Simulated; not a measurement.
**Molecular dynamics of C2H8FNSi (part 1 of 6)**

The run: molecular dynamics of C2H8FNSi, SMILES C[SiH2]NCF. Method and program: RKS PBE-D4/STO-3G.

It belongs to a series of runs on one base structure; here: dynamics from the start. Figures and captions count atoms from 1; the log counts them from 0 in places.

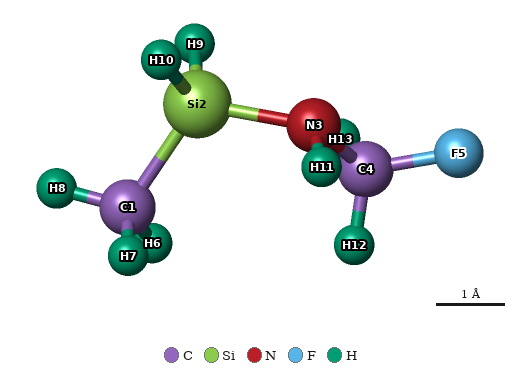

Figure 1. The starting structure (ball-and-stick view, seen at a tilt; atoms are numbered from 1 in the order of the input).

Results in brief:

```csv
quantity,value
outcome,finished
mean temperature over the second half,508 K
trajectory,"600 steps, 600 fs"
ensemble,nve_milne
temperature in the input,1000.0 K
time step,1.0 fs
potential energy (last step),−14100.5412 eV
mean-field energy (last step),−14100.3046 eV
largest force (length of the vector) (last step),4.586 eV/Å
hardware,"1 thread of Arm Neoverse V2, 24 GiB of memory available, shared host"
wall time,15 min
peak memory,0.09 GiB
```

Input:
```yaml
crystal:
  periodic: [false, false, false]
  atoms:
    - { symbol: C, position_ang: [-1.168388, 0.966658, 1.068076] }
    - { symbol: Si, position_ang: [0.235143, 1.100983, -0.189405] }
    - { symbol: "N", position_ang: [1.237564, -0.364698, -0.361718] }
    - { symbol: C, position_ang: [0.503996, -1.60061, -0.817943] }
    - { symbol: F, position_ang: [1.411303, -2.524115, -1.380708] }
    - { symbol: H, position_ang: [-1.881239, 0.170233, 0.797685] }
    - { symbol: H, position_ang: [-0.789738, 0.75009, 2.080781] }
    - { symbol: H, position_ang: [-1.730649, 1.914452, 1.118339] }
    - { symbol: H, position_ang: [-0.330315, 1.373677, -1.503296] }
    - { symbol: H, position_ang: [1.133526, 2.172883, 0.218551] }
    - { symbol: H, position_ang: [1.719338, -0.605908, 0.550359] }
    - { symbol: H, position_ang: [-0.064072, -2.118621, 0.019961] }
    - { symbol: H, position_ang: [-0.256069, -1.269725, -1.585882] }
basis:
  gaussian: { orbitals: STO-3G }
hamiltonian:
  xc: pbe
  dispersion: d4
md:
  timestep: 1.0
  n_steps: 600
  ensemble: nve_milne
  temperature: 1000.0
  initial_velocities: maxwell_boltzmann
  seed: 448137
  masses: [{ species: H, mass: 2.014 }]
scf:
  lower_state_search: "off"
```

Launch command:
```bash
dft run input.yaml --threads 1 --pin off --max-ram 2048MiB --backend cpu --events-out ev --progress --plain --runs-dir out
```

What the program printed:
```
Engine: dft, aarch64-unknown-linux-gnu
Functional definition: PBE
  parameter kappa = 0.804
  parameter beta = 0.06672455060314922
  exchange = pbe_x(kappa = kappa, mu = beta*pi^2/3)
  correlation = pbe_c(beta = beta)
these checks for a lower state are left out or cut short: stability, starts, cluster_reference, orbital_swaps, neighbouring_geometries, increment
539 factors; integrals over basis functions are off by at most 1.0e-5 eV
mean field evaluation 1: about -14098.9315 eV, gradient 2.7e1 eV
mean field evaluation 2: about -14097.1521 eV, gradient 3.8e1 eV
mean field evaluation 4: about -14101.1759 eV, gradient 1.3e0 eV
mean field evaluation 8: about -14101.0551 eV, gradient 3.9e-2 eV
mean field -14101.05511808 eV, -518.2042175509 hartree, gradient 4.8e-6 eV, S^2 0.000000; 0 other end points of the search recorded, 0 dependent functions left out
the calculation of the forces begins
reference -14101.05514099 eV, -518.2042183928 hartree; 25, 25 occupied and 12, 12 virtual orbitals, 539 factors
md step     0: t =     0.00 fs  T =  1000.0 K  F+E_penalty+E_count = -14101.29546146 eV  E_kin = 1.421860 eV  conserved = -14099.87360147 eV  (13 SCF iters)
these checks for a lower state are left out or cut short: stability, starts, cluster_reference, orbital_swaps, neighbouring_geometries, increment
539 factors; integrals over basis functions are off by at most 1.1e-5 eV
mean field evaluation 16: about -14101.0920 eV, gradient 1.6e0 eV
mean field -14100.98083378 eV, -518.2014876533 hartree, gradient 2.5e-6 eV, S^2 0.000000; 0 other end points of the search recorded, 0 dependent functions left out
the calculation of the forces begins
reference -14100.98085669 eV, -518.2014884952 hartree; 25, 25 occupied and 12, 12 virtual orbitals, 539 factors
md step     1: t =     1.00 fs  T =   949.4 K  F+E_penalty+E_count = -14101.22133891 eV  E_kin = 1.349982 eV  conserved = -14099.87135657 eV  (18 SCF iters, 3 dispersion substeps)
[... from here on the SCF iterations and repeated set-up lines of each step are left out, up to the last step ...]
md step     2: t =     2.00 fs  T =   824.7 K  F+E_penalty+E_count = -14101.04592565 eV  E_kin = 1.172541 eV  conserved = -14099.87338471 eV  (18 SCF iters, 3 dispersion substeps)
md step     3: t =     3.00 fs  T =   697.1 K  F+E_penalty+E_count = -14100.86589399 eV  E_kin = 0.991168 eV  conserved = -14099.87472602 eV  (18 SCF iters, 3 dispersion substeps)
md step     4: t =     4.00 fs  T =   618.5 K  F+E_penalty+E_count = -14100.75386161 eV  E_kin = 0.879411 eV  conserved = -14099.87445052 eV  (18 SCF iters, 3 dispersion substeps)
md step     5: t =     5.00 fs  T =   581.9 K  F+E_penalty+E_count = -14100.70180145 eV  E_kin = 0.827350 eV  conserved = -14099.87445182 eV  (18 SCF iters, 3 dispersion substeps)
md step     6: t =     6.00 fs  T =   544.3 K  F+E_penalty+E_count = -14100.64650616 eV  E_kin = 0.773944 eV  conserved = -14099.87256186 eV  (19 SCF iters, 3 dispersion substeps)
md step     7: t =     7.00 fs  T =   472.3 K  F+E_penalty+E_count = -14100.54583602 eV  E_kin = 0.671532 eV  conserved = -14099.87430399 eV  (19 SCF iters, 3 dispersion substeps)
md step     8: t =     8.00 fs  T =   381.5 K  F+E_penalty+E_count = -14100.41676390 eV  E_kin = 0.542401 eV  conserved = -14099.87436287 eV  (19 SCF iters, 3 dispersion substeps)
md step     9: t =     9.00 fs  T =   307.0 K  F+E_penalty+E_count = -14100.30949762 eV  E_kin = 0.436568 eV  conserved = -14099.87292924 eV  (19 SCF iters, 3 dispersion substeps)
md step    10: t =    10.00 fs  T =   279.5 K  F+E_penalty+E_count = -14100.27120799 eV  E_kin = 0.397438 eV  conserved = -14099.87377004 eV  (19 SCF iters, 3 dispersion substeps)
md step    11: t =    11.00 fs  T =   310.6 K  F+E_penalty+E_count = -14100.31549324 eV  E_kin = 0.441695 eV  conserved = -14099.87379819 eV  (18 SCF iters, 3 dispersion substeps)
md step    12: t =    12.00 fs  T =   382.4 K  F+E_penalty+E_count = -14100.41824091 eV  E_kin = 0.543754 eV  conserved = -14099.87448688 eV  (18 SCF iters, 3 dispersion substeps)
md step    13: t =    13.00 fs  T =   462.4 K  F+E_penalty+E_count = -14100.53043556 eV  E_kin = 0.657469 eV  conserved = -14099.87296659 eV  (18 SCF iters, 3 dispersion substeps)
md step    14: t =    14.00 fs  T =   510.6 K  F+E_penalty+E_count = -14100.59931535 eV  E_kin = 0.725987 eV  conserved = -14099.87332830 eV  (18 SCF iters, 3 dispersion substeps)
md step    15: t =    15.00 fs  T =   511.0 K  F+E_penalty+E_count = -14100.60169034 eV  E_kin = 0.726503 eV  conserved = -14099.87518757 eV  (18 SCF iters, 3 dispersion substeps)
md step    16: t =    16.00 fs  T =   479.9 K  F+E_penalty+E_count = -14100.55578846 eV  E_kin = 0.682345 eV  conserved = -14099.87344322 eV  (18 SCF iters, 3 dispersion substeps)
md step    17: t =    17.00 fs  T =   444.7 K  F+E_penalty+E_count = -14100.50605438 eV  E_kin = 0.632327 eV  conserved = -14099.87372751 eV  (19 SCF iters, 3 dispersion substeps)
md step    18: t =    18.00 fs  T =   428.8 K  F+E_penalty+E_count = -14100.48377884 eV  E_kin = 0.609752 eV  conserved = -14099.87402654 eV  (18 SCF iters, 3 dispersion substeps)
md step    19: t =    19.00 fs  T =   427.1 K  F+E_penalty+E_count = -14100.48192892 eV  E_kin = 0.607347 eV  conserved = -14099.87458151 eV  (18 SCF iters, 3 dispersion substeps)
md step    20: t =    20.00 fs  T =   422.6 K  F+E_penalty+E_count = -14100.47470360 eV  E_kin = 0.600838 eV  conserved = -14099.87386567 eV  (19 SCF iters, 3 dispersion substeps)
md step    21: t =    21.00 fs  T =   403.2 K  F+E_penalty+E_count = -14100.44610936 eV  E_kin = 0.573347 eV  conserved = -14099.87276233 eV  (19 SCF iters, 3 dispersion substeps)
md step    22: t =    22.00 fs  T =   374.7 K  F+E_penalty+E_count = -14100.40721757 eV  E_kin = 0.532734 eV  conserved = -14099.87448361 eV  (19 SCF iters, 3 dispersion substeps)
md step    23: t =    23.00 fs  T =   358.4 K  F+E_penalty+E_count = -14100.38349361 eV  E_kin = 0.509561 eV  conserved = -14099.87393223 eV  (19 SCF iters, 3 dispersion substeps)
md step    24: t =    24.00 fs  T =   366.9 K  F+E_penalty+E_count = -14100.39508182 eV  E_kin = 0.521668 eV  conserved = -14099.87341335 eV  (19 SCF iters, 3 dispersion substeps)
md step    25: t =    25.00 fs  T =   402.9 K  F+E_penalty+E_count = -14100.44641979 eV  E_kin = 0.572901 eV  conserved = -14099.87351905 eV  (18 SCF iters, 3 dispersion substeps)
md step    26: t =    26.00 fs  T =   456.7 K  F+E_penalty+E_count = -14100.52331308 eV  E_kin = 0.649362 eV  conserved = -14099.87395118 eV  (18 SCF iters, 3 dispersion substeps)
md step    27: t =    27.00 fs  T =   513.1 K  F+E_penalty+E_count = -14100.60388249 eV  E_kin = 0.729519 eV  conserved = -14099.87436369 eV  (18 SCF iters, 3 dispersion substeps)
md step    28: t =    28.00 fs  T =   557.4 K  F+E_penalty+E_count = -14100.66547653 eV  E_kin = 0.792528 eV  conserved = -14099.87294828 eV  (18 SCF iters, 3 dispersion substeps)
md step    29: t =    29.00 fs  T =   574.5 K  F+E_penalty+E_count = -14100.69065531 eV  E_kin = 0.816794 eV  conserved = -14099.87386082 eV  (18 SCF iters, 3 dispersion substeps)
md step    30: t =    30.00 fs  T =   563.7 K  F+E_penalty+E_count = -14100.67608229 eV  E_kin = 0.801565 eV  conserved = -14099.87451735 eV  (18 SCF iters, 3 dispersion substeps)
md step    31: t =    31.00 fs  T =   535.9 K  F+E_penalty+E_count = -14100.63566058 eV  E_kin = 0.761988 eV  conserved = -14099.87367248 eV  (18 SCF iters, 3 dispersion substeps)
md step    32: t =    32.00 fs  T =   506.3 K  F+E_penalty+E_count = -14100.59355828 eV  E_kin = 0.719868 eV  conserved = -14099.87369072 eV  (18 SCF iters, 3 dispersion substeps)
md step    33: t =    33.00 fs  T =   487.6 K  F+E_penalty+E_count = -14100.56706888 eV  E_kin = 0.693234 eV  conserved = -14099.87383522 eV  (18 SCF iters, 3 dispersion substeps)
md step    34: t =    34.00 fs  T =   484.1 K  F+E_penalty+E_count = -14100.56271606 eV  E_kin = 0.688269 eV  conserved = -14099.87444754 eV  (18 SCF iters, 3 dispersion substeps)
md step    35: t =    35.00 fs  T =   495.3 K  F+E_penalty+E_count = -14100.57788403 eV  E_kin = 0.704310 eV  conserved = -14099.87357402 eV  (18 SCF iters, 3 dispersion substeps)
md step    36: t =    36.00 fs  T =   511.2 K  F+E_penalty+E_count = -14100.60020622 eV  E_kin = 0.726809 eV  conserved = -14099.87339711 eV  (18 SCF iters, 3 dispersion substeps)
md step    37: t =    37.00 fs  T =   521.7 K  F+E_penalty+E_count = -14100.61589650 eV  E_kin = 0.741819 eV  conserved = -14099.87407743 eV  (18 SCF iters, 3 dispersion substeps)
md step    38: t =    38.00 fs  T =   525.7 K  F+E_penalty+E_count = -14100.62133486 eV  E_kin = 0.747503 eV  conserved = -14099.87383170 eV  (18 SCF iters, 3 dispersion substeps)
md step    39: t =    39.00 fs  T =   531.9 K  F+E_penalty+E_count = -14100.62996485 eV  E_kin = 0.756275 eV  conserved = -14099.87368968 eV  (18 SCF iters, 3 dispersion substeps)
md step    40: t =    40.00 fs  T =   553.3 K  F+E_penalty+E_count = -14100.66004550 eV  E_kin = 0.786665 eV  conserved = -14099.87338032 eV  (18 SCF iters, 3 dispersion substeps)
md step    41: t =    41.00 fs  T =   590.9 K  F+E_penalty+E_count = -14100.71420971 eV  E_kin = 0.840169 eV  conserved = -14099.87404043 eV  (19 SCF iters, 3 dispersion substeps)
md step    42: t =    42.00 fs  T =   632.4 K  F+E_penalty+E_count = -14100.77317258 eV  E_kin = 0.899129 eV  conserved = -14099.87404312 eV  (19 SCF iters, 3 dispersion substeps)
md step    43: t =    43.00 fs  T =   658.1 K  F+E_penalty+E_count = -14100.80892659 eV  E_kin = 0.935795 eV  conserved = -14099.87313165 eV  (19 SCF iters, 3 dispersion substeps)
md step    44: t =    44.00 fs  T =   655.2 K  F+E_penalty+E_count = -14100.80555701 eV  E_kin = 0.931665 eV  conserved = -14099.87389180 eV  (18 SCF iters, 3 dispersion substeps)
md step    45: t =    45.00 fs  T =   627.8 K  F+E_penalty+E_count = -14100.76670820 eV  E_kin = 0.892633 eV  conserved = -14099.87407497 eV  (18 SCF iters, 3 dispersion substeps)
md step    46: t =    46.00 fs  T =   588.7 K  F+E_penalty+E_count = -14100.71062554 eV  E_kin = 0.837108 eV  conserved = -14099.87351744 eV  (18 SCF iters, 3 dispersion substeps)
md step    47: t =    47.00 fs  T =   556.3 K  F+E_penalty+E_count = -14100.66478361 eV  E_kin = 0.790977 eV  conserved = -14099.87380613 eV  (18 SCF iters, 3 dispersion substeps)
md step    48: t =    48.00 fs  T =   549.3 K  F+E_penalty+E_count = -14100.65496774 eV  E_kin = 0.781045 eV  conserved = -14099.87392276 eV  (18 SCF iters, 3 dispersion substeps)
md step    49: t =    49.00 fs  T =   571.3 K  F+E_penalty+E_count = -14100.68629896 eV  E_kin = 0.812319 eV  conserved = -14099.87398002 eV  (18 SCF iters, 3 dispersion substeps)
md step    50: t =    50.00 fs  T =   603.8 K  F+E_penalty+E_count = -14100.73225390 eV  E_kin = 0.858458 eV  conserved = -14099.87379560 eV  (18 SCF iters, 3 dispersion substeps)
md step    51: t =    51.00 fs  T =   618.6 K  F+E_penalty+E_count = -14100.75307390 eV  E_kin = 0.879497 eV  conserved = -14099.87357646 eV  (18 SCF iters, 3 dispersion substeps)
md step    52: t =    52.00 fs  T =   602.3 K  F+E_penalty+E_count = -14100.73018136 eV  E_kin = 0.856326 eV  conserved = -14099.87385586 eV  (19 SCF iters, 3 dispersion substeps)
md step    53: t =    53.00 fs  T =   565.2 K  F+E_penalty+E_count = -14100.67747263 eV  E_kin = 0.803607 eV  conserved = -14099.87386590 eV  (18 SCF iters, 3 dispersion substeps)
md step    54: t =    54.00 fs  T =   524.8 K  F+E_penalty+E_count = -14100.61986768 eV  E_kin = 0.746152 eV  conserved = -14099.87371529 eV  (18 SCF iters, 3 dispersion substeps)
md step    55: t =    55.00 fs  T =   488.1 K  F+E_penalty+E_count = -14100.56770906 eV  E_kin = 0.693980 eV  conserved = -14099.87372867 eV  (19 SCF iters, 3 dispersion substeps)
md step    56: t =    56.00 fs  T =   450.9 K  F+E_penalty+E_count = -14100.51485618 eV  E_kin = 0.641074 eV  conserved = -14099.87378266 eV  (19 SCF iters, 3 dispersion substeps)
md step    57: t =    57.00 fs  T =   409.3 K  F+E_penalty+E_count = -14100.45587590 eV  E_kin = 0.582007 eV  conserved = -14099.87386848 eV  (18 SCF iters, 3 dispersion substeps)
md step    58: t =    58.00 fs  T =   366.9 K  F+E_penalty+E_count = -14100.39529063 eV  E_kin = 0.521668 eV  conserved = -14099.87362228 eV  (17 SCF iters, 3 dispersion substeps)
md step    59: t =    59.00 fs  T =   328.8 K  F+E_penalty+E_count = -14100.34115559 eV  E_kin = 0.467504 eV  conserved = -14099.87365115 eV  (19 SCF iters, 3 dispersion substeps)
md step    60: t =    60.00 fs  T =   299.4 K  F+E_penalty+E_count = -14100.29971749 eV  E_kin = 0.425700 eV  conserved = -14099.87401724 eV  (19 SCF iters, 3 dispersion substeps)
md step    61: t =    61.00 fs  T =   286.5 K  F+E_penalty+E_count = -14100.28132330 eV  E_kin = 0.407425 eV  conserved = -14099.87389873 eV  (19 SCF iters, 3 dispersion substeps)
md step    62: t =    62.00 fs  T =   301.3 K  F+E_penalty+E_count = -14100.30223067 eV  E_kin = 0.428462 eV  conserved = -14099.87376860 eV  (19 SCF iters, 3 dispersion substeps)
md step    63: t =    63.00 fs  T =   345.8 K  F+E_penalty+E_count = -14100.36553902 eV  E_kin = 0.491617 eV  conserved = -14099.87392180 eV  (18 SCF iters, 3 dispersion substeps)
md step    64: t =    64.00 fs  T =   400.7 K  F+E_penalty+E_count = -14100.44376159 eV  E_kin = 0.569758 eV  conserved = -14099.87400400 eV  (19 SCF iters, 3 dispersion substeps)
md step    65: t =    65.00 fs  T =   439.6 K  F+E_penalty+E_count = -14100.49887318 eV  E_kin = 0.625107 eV  conserved = -14099.87376603 eV  (19 SCF iters, 3 dispersion substeps)
md step    66: t =    66.00 fs  T =   454.4 K  F+E_penalty+E_count = -14100.51972964 eV  E_kin = 0.646048 eV  conserved = -14099.87368181 eV  (18 SCF iters, 3 dispersion substeps)
md step    67: t =    67.00 fs  T =   461.0 K  F+E_penalty+E_count = -14100.52931021 eV  E_kin = 0.655428 eV  conserved = -14099.87388215 eV  (18 SCF iters, 3 dispersion substeps)
md step    68: t =    68.00 fs  T =   477.9 K  F+E_penalty+E_count = -14100.55335084 eV  E_kin = 0.679562 eV  conserved = -14099.87378903 eV  (18 SCF iters, 3 dispersion substeps)
md step    69: t =    69.00 fs  T =   506.0 K  F+E_penalty+E_count = -14100.59340657 eV  E_kin = 0.719508 eV  conserved = -14099.87389838 eV  (18 SCF iters, 3 dispersion substeps)
md step    70: t =    70.00 fs  T =   533.4 K  F+E_penalty+E_count = -14100.63192656 eV  E_kin = 0.758354 eV  conserved = -14099.87357295 eV  (18 SCF iters, 3 dispersion substeps)
md step    71: t =    71.00 fs  T =   547.1 K  F+E_penalty+E_count = -14100.65171736 eV  E_kin = 0.777949 eV  conserved = -14099.87376839 eV  (18 SCF iters, 3 dispersion substeps)
md step    72: t =    72.00 fs  T =   543.3 K  F+E_penalty+E_count = -14100.64642710 eV  E_kin = 0.772505 eV  conserved = -14099.87392222 eV  (18 SCF iters, 3 dispersion substeps)
md step    73: t =    73.00 fs  T =   524.0 K  F+E_penalty+E_count = -14100.61853311 eV  E_kin = 0.745115 eV  conserved = -14099.87341787 eV  (18 SCF iters, 3 dispersion substeps)
md step    74: t =    74.00 fs  T =   497.9 K  F+E_penalty+E_count = -14100.58197044 eV  E_kin = 0.707945 eV  conserved = -14099.87402528 eV  (18 SCF iters, 3 dispersion substeps)
md step    75: t =    75.00 fs  T =   486.4 K  F+E_penalty+E_count = -14100.56565611 eV  E_kin = 0.691660 eV  conserved = -14099.87399623 eV  (18 SCF iters, 3 dispersion substeps)
md step    76: t =    76.00 fs  T =   509.4 K  F+E_penalty+E_count = -14100.59810091 eV  E_kin = 0.724263 eV  conserved = -14099.87383777 eV  (18 SCF iters, 3 dispersion substeps)
md step    77: t =    77.00 fs  T =   566.4 K  F+E_penalty+E_count = -14100.67941304 eV  E_kin = 0.805331 eV  conserved = -14099.87408164 eV  (18 SCF iters, 3 dispersion substeps)
md step    78: t =    78.00 fs  T =   633.7 K  F+E_penalty+E_count = -14100.77488406 eV  E_kin = 0.901016 eV  conserved = -14099.87386814 eV  (18 SCF iters, 3 dispersion substeps)
md step    79: t =    79.00 fs  T =   685.3 K  F+E_penalty+E_count = -14100.84846010 eV  E_kin = 0.974405 eV  conserved = -14099.87405533 eV  (18 SCF iters, 3 dispersion substeps)
md step    80: t =    80.00 fs  T =   713.3 K  F+E_penalty+E_count = -14100.88770772 eV  E_kin = 1.014192 eV  conserved = -14099.87351589 eV  (18 SCF iters, 3 dispersion substeps)
md step    81: t =    81.00 fs  T =   720.0 K  F+E_penalty+E_count = -14100.89784468 eV  E_kin = 1.023676 eV  conserved = -14099.87416911 eV  (18 SCF iters, 3 dispersion substeps)
md step    82: t =    82.00 fs  T =   714.7 K  F+E_penalty+E_count = -14100.89034002 eV  E_kin = 1.016262 eV  conserved = -14099.87407782 eV  (18 SCF iters, 3 dispersion substeps)
md step    83: t =    83.00 fs  T =   703.4 K  F+E_penalty+E_count = -14100.87361959 eV  E_kin = 1.000180 eV  conserved = -14099.87343992 eV  (18 SCF iters, 3 dispersion substeps)
md step    84: t =    84.00 fs  T =   685.9 K  F+E_penalty+E_count = -14100.84918327 eV  E_kin = 0.975200 eV  conserved = -14099.87398336 eV  (18 SCF iters, 3 dispersion substeps)
md step    85: t =    85.00 fs  T =   658.6 K  F+E_penalty+E_count = -14100.81020590 eV  E_kin = 0.936436 eV  conserved = -14099.87376955 eV  (18 SCF iters, 3 dispersion substeps)
```
